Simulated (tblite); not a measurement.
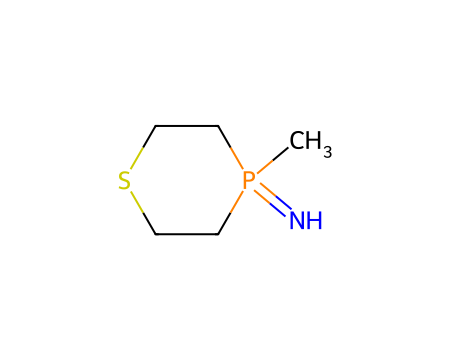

Simulated data, not a measurement (program: tblite).

Skeletal drawing of a molecule.

Q: Transcribe the drawing into SMILES.

A: CP1(=N)CCSCC1

Q: What is the molecular formula?

A: C5H12NPS.

Time and hardware: the GFN2-xTB harmonic vibrations run behind this (20 atoms in its input) took 0.87 s of wall time on one thread of Arm Neoverse V1, with a peak memory of 0.18 GiB. The host was shared, so the time is rough.
